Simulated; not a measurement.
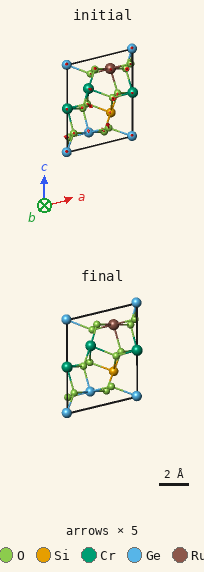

The structure of crystalline Cr2SiGe2RuO12 (a generated structure, set up in P1) (coarse preliminary run) before (top) and after (bottom) a relaxation, at one scale. The red arrows give the displacements (the part carried along by the change of the cell is left out), magnified 5 times.

The picture is a ball-and-stick view of the cell of the calculation, seen along the b axis.

Case: elements placed on the rutile lattice at random.

Level of theory: DFT PBE, scalar-relativistic, plane waves, PAW.

Input
```yaml
crystal:
  lattice:
    - [0.0, -4.16307288, 2.70599737]
    - [-4.16307288, 0.0, 2.70599737]
    - [-4.16307288, -4.16307288, -2.70599737]
  atoms:
    - { symbol: O, position: [0.2380710387, 0.2395734148, 0.4607540273] }
    - { symbol: O, position: [0.5657487357, 0.5563649053, 0.1328123305] }
    - { symbol: O, position: [0.8956456545, 0.8940562702, 0.7936321099] }
    - { symbol: O, position: [0.0981971669, 0.0969582829, 0.200365153] }
    - { symbol: O, position: [0.4243765695, 0.4392241684, 0.8728378761] }
    - { symbol: O, position: [0.773355417, 0.7713733763, 0.5360745344] }
    - { symbol: O, position: [0.6360558974, 0.0342139817, 0.1619714569] }
    - { symbol: O, position: [0.9736094664, 0.3544318546, 0.8343536848] }
    - { symbol: O, position: [0.3064116279, 0.6834879064, 0.5023260982] }
    - { symbol: O, position: [0.0225203515, 0.6398199522, 0.169301279] }
    - { symbol: O, position: [0.3558518683, 0.9699492683, 0.8330660249] }
    - { symbol: O, position: [0.6940886739, 0.3098771002, 0.4995272169] }
    - { symbol: Si, position: [0.6683046846, 0.66480014, 0.3319851546] }
    - { symbol: Cr, position: [0.3244939599, 0.3363310973, 0.6702382078], spin: 3.0 }
    - { symbol: Cr, position: [0.00340547, 0.9936584184, 0.4998260254], spin: -3.0 }
    - { symbol: Ge, position: [0.9924461452, 0.003162121, 0.0044300712] }
    - { symbol: Ge, position: [0.3310777761, 0.3360263407, 0.1674099773] }
    - { symbol: Ru, position: [0.6600841585, 0.6617081153, 0.838033482] }
  symmetry: { detect: false }
basis:
  ecutwfc: 420
kpoints:
  mp_grid: { grid: [3, 3, 2], shift: [0.0, 0.0, 0.5] }
hamiltonian:
  xc: pbe
scf:
  occupations: { method: gaussian, width: 0.1 }
  lower_state_search: "off"
output:
  forces: true
  stress: true
  eigenvalues: true
  populations: true
magnetization:
  spin_polarized: true
relax:
  adjacent_minimum: "off"
  f_tol: 0.04
  max_steps: 50
  cell: { stress_tol: 0.3 }
```

Run as
```bash
dft run input.yaml --threads 4 --pin off --max-ram 9216MiB --backend cpu --events-out ev --progress --plain --runs-dir out
```

> Summarise the run.

After 7 accepted moves (9 points after the start) the energy has fallen by 482 meV per atom. Largest force component: 4.9 eV/Å at the start, 0.016 eV/Å at the end. Pressure: 86.63 GPa at the start and 0.02 GPa at the end. The SCF was repeated twice at an unchanged geometry on a basis and grid sized afresh for the cell, which shifted the energy by 28.4 meV per atom at most. O7 moves most relative to the cell: 0.14 Å roughly along [0 −2 1]. By element the largest moves are O 0.14 Å, Cr 0.07 Å, Ge 0.06 Å, Ru 0.04 Å, Si 0.03 Å. Cell: a = b 4.965 → 5.316 Å (+7.1 %), c 6.480 → 6.920 Å (+6.8 %), α 71.9° → 72.4°, β 71.9° → 72.4°, γ 72.7° → 72.4°. Volume +22.9 %. Near-neighbour distances that change, for instance: O2–Ru18 1.763 → 1.999 Å, O9–Cr14 1.722 → 1.935 Å, O8–Cr14 1.729 → 1.940 Å, O8–Ge16 1.743 → 1.940 Å. Bond angles that change, for instance: Si13–O9–Cr15 128.0° → 134.1°, Cr15–O3–Ge16 130.0° → 135.4°, O7–Ge16–O10 81.8° → 76.6°. The space group (tolerance 0.01 Å) goes from P1 (No. 1) to Cm (No. 8). Cost: 2.5 min on 4 threads of Intel(R) Xeon(R) Platinum 8488C (Sapphire Rapids) (shared host), peak memory 0.86 GiB.

Limits of the set-up: the k-point mesh is coarse for a cell with partly filled bands.
